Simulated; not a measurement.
The calculation's input:

```
crystal:
  periodic: [false, false, false]
  atoms:
    - {symbol: N, position_ang: [-1.098783, 0.471839, -0.928735]}
    - {symbol: In, position_ang: [0.284198, 0.305679, 0.510005]}
    - {symbol: O, position_ang: [1.322556, -1.354188, 0.151499]}
    - {symbol: H, position_ang: [-1.323511, -0.354586, -1.461461]}
    - {symbol: H, position_ang: [-1.921445, 1.036919, -0.791943]}
    - {symbol: H, position_ang: [0.678590, 1.380110, 1.768491]}
    - {symbol: H, position_ang: [2.058395, -1.485764, 0.752145]}
basis:
  gaussian: {orbitals: def2-TZVPP}
hamiltonian: {xc: pbe0, dispersion: d4}
output: {orbitals: {seedname: orbitals}}
```

Command:

```sh
dft run in.yaml --threads 2 --pin off --events-out ev --progress --plain --max-ram 22528MiB --backend cpu
```

Geometry: PBE0-D4/def2-TZVP; core potentials replace the inner electrons of In.

The calculation used an electronic-structure code, RKS PBE0-D4/def2-TZVPP.

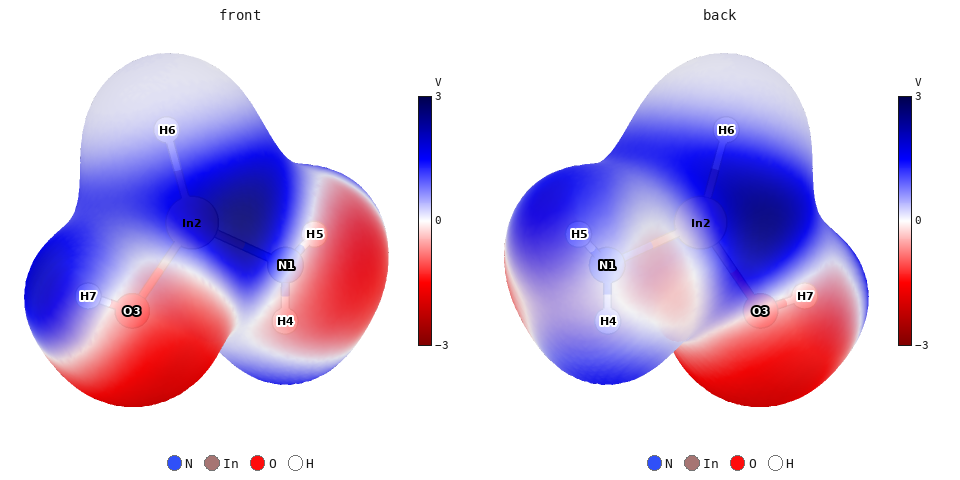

H4InNO. The electrostatic potential painted on the density surface at 0.002 e/bohr³, seen from the front and from behind; red is negative and blue positive.

Q: Which sites attract a positive test charge, and which a negative one?

A: A positive charge is drawn to the negative regions and a negative charge to the positive ones. The most negative region (about −1.9 V, or −44 kcal/mol for a unit charge) lies over O3, the most positive (about +2.5 V, or +58 kcal/mol for a unit charge) over In2. O3 is a likely acceptor of a hydrogen bond.

The PBE0-D4/def2-TZVPP single point behind this (7 atoms in its input) needed 1.7 s on 2 threads of AMD EPYC 7R13. The host was shared with other jobs. The program was a development build.
